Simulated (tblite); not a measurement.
# C3H7NSi (SMILES N[SiH2]C1=CC1) at GFN1-xTB

Aim: the electrostatic solvation energy at fixed shape (ddCPCM, ε = 24.5) of C3H7NSi at GFN1-xTB, from 2 runs. The job is set up through a Python script.

The results are computed with tblite 0.8.0.

**1. The structure to begin with**

C3H7NSi: 12 atoms, total charge 0, spin state singlet. As SMILES, `N[SiH2]C1=CC1`. Geometry: relaxed at GFN2-xTB. This is one conformer, not always the lowest.

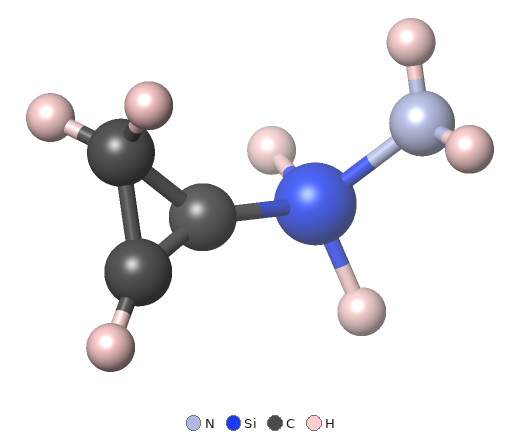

Viewed from a chosen angle; nitrogen light blue, silicon blue, carbon dark grey, hydrogen pink.

**2. Energy and gradient at GFN1-xTB**

The input, run.py:

```python
# GFN1-xTB energy and gradient
import json
import numpy as np
from tblite.interface import Calculator
from tblite.interface import symbols_to_numbers

geometry = """
N     -0.375130    -0.785530     2.120720
Si    -0.789070     0.473540     1.017590
C      0.151480     0.434860    -0.594100
C      0.946010     0.942320    -1.498060
C      0.465080    -0.431400    -1.803000
H     -0.650680    -1.731020     1.910430
H      0.541450    -0.785490     2.539390
H     -0.472650     1.723370     1.707670
H     -2.207940     0.275270     0.719320
H      1.546140     1.741230    -1.858900
H      1.139090    -1.275940    -1.696470
H     -0.293780    -0.581200    -2.564600
"""
lines = [l.split() for l in geometry.strip().splitlines()]
symbols = [l[0] for l in lines]
numbers = np.array(symbols_to_numbers(symbols))
positions = np.array([l[1:4] for l in lines], float) / 0.52917721

tb = Calculator("GFN1-xTB", numbers, positions, charge=0, uhf=0)
res = tb.singlepoint()

print(f"Total energy: {res.get('energy') * 27.211386:.8f} eV")
eps = np.atleast_2d(res.get("orbital-energies")) * 27.211386
occ = np.atleast_2d(res.get("orbital-occupations"))
filled = occ.sum(axis=0) if eps.shape[0] == 1 else occ[0]
homo = np.nonzero(filled > 0.5)[0].max()
print(f"HOMO {eps[0, homo]:.4f} eV")
if homo + 1 < eps.shape[1]:
    print(f"LUMO {eps[0, homo + 1]:.4f} eV, gap {eps[0, homo + 1] - eps[0, homo]:.4f} eV")
mu = res.get("dipole") * 2.541746
print(f"Dipole moment: {np.linalg.norm(mu):.4f} D, components " + " ".join(f"{c:.4f}" for c in mu))
q = res.get("charges")
g = res.get("gradient")
print("atom     charge      dE/dx        dE/dy        dE/dz   (Eh/bohr)")
for i, s in enumerate(symbols):
    print(f"{s:<2}{i + 1:<3} {q[i]:9.4f} {g[i, 0]:12.7f} {g[i, 1]:12.7f} {g[i, 2]:12.7f}")
print(f"gradient norm {np.linalg.norm(g):.6f} Eh/bohr")
out = {k: np.asarray(res.get(k)).tolist() for k in ("energy", "gradient", "charges", "dipole", "orbital-energies", "orbital-occupations")}
out.update(symbols=symbols, positions=(positions * 0.529177210903).tolist())
json.dump(out, open("results.json", "w"))
```

On the command line:

```bash
python run.py
```

The log of the run:

```text
------------------------------------------------------------
  cycle        total energy    energy error   density error
------------------------------------------------------------
      1     -15.09160932555  -1.5312811E+01   6.1036502E-01
      2     -15.12823344059  -3.6624115E-02   3.4523002E-01
      3     -15.12822073825   1.2702340E-05   6.4276538E-02
      4     -15.12969466616  -1.4739279E-03   1.7761246E-02
      5     -15.13011232790  -4.1766174E-04   4.0397847E-03
      6     -15.13012577522  -1.3447326E-05   5.3051465E-04
      7     -15.13012599141  -2.1618855E-07   1.6964826E-04
      8     -15.13012600747  -1.6054679E-08   2.4862804E-05
      9     -15.13012600869  -1.2255938E-09   8.9398476E-06
------------------------------------------------------------

 total:                                   0.005 sec
Total energy: -411.71169905 eV
HOMO -11.1777 eV
LUMO -7.1553 eV, gap 4.0224 eV
Dipole moment: 1.9373 D, components 1.4665 -1.2645 -0.0575
atom     charge      dE/dx        dE/dy        dE/dz   (Eh/bohr)
N 1     -0.4895   -0.0029702   -0.0054978    0.0128104
Si2      0.2771    0.0037737   -0.0029910   -0.0010171
C 3     -0.0808    0.0118970   -0.0005007   -0.0176451
C 4     -0.0129   -0.0038514    0.0046032    0.0097687
C 5     -0.0558   -0.0038433   -0.0020986    0.0043147
H 6      0.2157    0.0004254    0.0041061   -0.0056156
H 7      0.2147   -0.0000006    0.0035542   -0.0057161
H 8     -0.0692    0.0024607    0.0041070    0.0029455
H 9     -0.0687   -0.0053240   -0.0021292   -0.0014182
H 10     0.0438   -0.0026356   -0.0033486    0.0015196
H 11     0.0116   -0.0013218    0.0008015   -0.0008874
H 12     0.0139    0.0013901   -0.0006062    0.0009407
gradient norm 0.032202 Eh/bohr
```

Wall time 0.14 s (1 thread of Arm Neoverse V1, shared host).

**3. Energy and gradient at GFN1-xTB (ddCPCM ε = 24.5)**

The input, start.xyz:

```xyz
12
start geometry
N     -0.375130    -0.785530     2.120720
Si    -0.789070     0.473540     1.017590
C      0.151480     0.434860    -0.594100
C      0.946010     0.942320    -1.498060
C      0.465080    -0.431400    -1.803000
H     -0.650680    -1.731020     1.910430
H      0.541450    -0.785490     2.539390
H     -0.472650     1.723370     1.707670
H     -2.207940     0.275270     0.719320
H      1.546140     1.741230    -1.858900
H      1.139090    -1.275940    -1.696470
H     -0.293780    -0.581200    -2.564600
```

The input, job.py:

```python
import json
import numpy as np
from tblite.interface import Calculator
from tblite.interface import symbols_to_numbers

symbols = list(map(str, np.loadtxt("start.xyz", skiprows=2, usecols=0, dtype=str, ndmin=1)))
numbers = np.array(symbols_to_numbers(symbols))
positions = np.loadtxt("start.xyz", skiprows=2, usecols=(1, 2, 3), ndmin=2) / 0.52917721

tb = Calculator("GFN1-xTB", numbers, positions, charge=0, uhf=0)
tb.add("ddX-solvation", 24.5, "cpcm")
res = tb.singlepoint()

print(f"Energy: {res.get('energy'):.8f} Eh")
eps = np.atleast_2d(res.get("orbital-energies")) * 27.211386
occ = np.atleast_2d(res.get("orbital-occupations"))
filled = occ.sum(axis=0) if eps.shape[0] == 1 else occ[0]
homo = np.nonzero(filled > 0.5)[0].max()
print(f"HOMO {eps[0, homo]:.4f} eV")
if homo + 1 < eps.shape[1]:
    print(f"LUMO {eps[0, homo + 1]:.4f} eV, gap {eps[0, homo + 1] - eps[0, homo]:.4f} eV")
mu = res.get("dipole") * 2.541746
print(f"|mu|: {np.linalg.norm(mu):.4f} D, components " + " ".join(f"{c:.4f}" for c in mu))
q = res.get("charges")
g = res.get("gradient")
print("atom     charge      dE/dx        dE/dy        dE/dz   (Eh/bohr)")
for i, s in enumerate(symbols):
    print(f"{s:<2}{i + 1:<3} {q[i]:9.4f} {g[i, 0]:12.7f} {g[i, 1]:12.7f} {g[i, 2]:12.7f}")
print(f"gradient norm {np.linalg.norm(g):.6f} Eh/bohr")
out = {k: np.asarray(res.get(k)).tolist() for k in ("energy", "gradient", "charges", "dipole", "orbital-energies", "orbital-occupations")}
out.update(symbols=symbols, positions=(positions * 0.529177210903).tolist())
json.dump(out, open("results.json", "w"))
```

On the command line:

```bash
python job.py
```

The log of the run:

```text
------------------------------------------------------------
  cycle        total energy    energy error   density error
------------------------------------------------------------
      1     -15.09622163090  -1.5317423E+01   6.1036502E-01
      2     -15.13082850852  -3.4606878E-02   3.4577164E-01
      3     -15.13127235311  -4.4384458E-04   5.6957445E-02
      4     -15.13218949599  -9.1714289E-04   1.1301097E-02
      5     -15.13234969643  -1.6020043E-04   2.7934584E-03
      6     -15.13235316693  -3.4704994E-06   6.7813420E-04
      7     -15.13235340936  -2.4243577E-07   1.9933650E-04
      8     -15.13235347016  -6.0794537E-08   9.2933029E-05
      9     -15.13235347899  -8.8366932E-09   2.9814744E-05
     10     -15.13235348057  -1.5768578E-09   1.0949945E-05
------------------------------------------------------------

 total:                                   0.157 sec
Energy: -15.13235348 Eh
HOMO -11.1962 eV
LUMO -7.2043 eV, gap 3.9919 eV
|mu|: 2.0809 D, components 1.5731 -1.3620 0.0238
atom     charge      dE/dx        dE/dy        dE/dz   (Eh/bohr)
N 1     -0.4969   -0.0011023   -0.0084375    0.0137468
Si2      0.2701    0.0021450   -0.0002897   -0.0022997
C 3     -0.0814    0.0121497   -0.0008082   -0.0173698
C 4     -0.0136   -0.0039194    0.0043862    0.0096834
C 5     -0.0584   -0.0039045   -0.0021337    0.0041297
H 6      0.2310   -0.0000607    0.0047554   -0.0055646
H 7      0.2307   -0.0005965    0.0041197   -0.0056305
H 8     -0.0769    0.0026471    0.0037089    0.0029272
H 9     -0.0777   -0.0048975   -0.0023640   -0.0013259
H 10     0.0500   -0.0026339   -0.0032383    0.0015247
H 11     0.0116   -0.0012966    0.0008568   -0.0008582
H 12     0.0114    0.0014697   -0.0005555    0.0010369
gradient norm 0.032807 Eh/bohr
```

Run time: 0.3 s. Hardware: 1 thread of Arm Neoverse V1, shared host.

**4. Results**

At GFN1-xTB:

| quantity | value |
| --- | --- |
| gas phase: total energy | -15.13013 Eh |
| gas phase: dipole moment | 1.94 D |
| gas phase: HOMO energy | -11.18 eV |
| gas phase: LUMO energy | -7.16 eV |
| gas phase: HOMO–LUMO gap | 4.02 eV |
| gas phase: largest force on an atom | 1.095 eV/Å |
| ddCPCM, ε = 24.5: total energy | -15.13235 Eh |
| ddCPCM, ε = 24.5: dipole moment | 2.08 D |
| ddCPCM, ε = 24.5: HOMO energy | -11.20 eV |
| ddCPCM, ε = 24.5: LUMO energy | -7.20 eV |
| ddCPCM, ε = 24.5: HOMO–LUMO gap | 3.99 eV |
| ddCPCM, ε = 24.5: largest force on an atom | 1.091 eV/Å |
| energy change from gas to solvent at fixed shape | -0.061 eV |

What this shows: The solvent model (ddCPCM, ε = 24.5) lowers the energy by 0.06 eV (−5.8 kJ/mol) at the same shape. It holds the electrostatic part alone, without cavity or dispersion terms. The largest force (ddCPCM, ε = 24.5) is 1.09 eV/Å: the shape isn't a stationary point for this species at this level. The largest force (gas phase) is 1.09 eV/Å: the shape isn't a stationary point for this species at this level. Mulliken charges (ddCPCM, ε = 24.5) run from -0.50 on N1 to +0.27 on Si2.
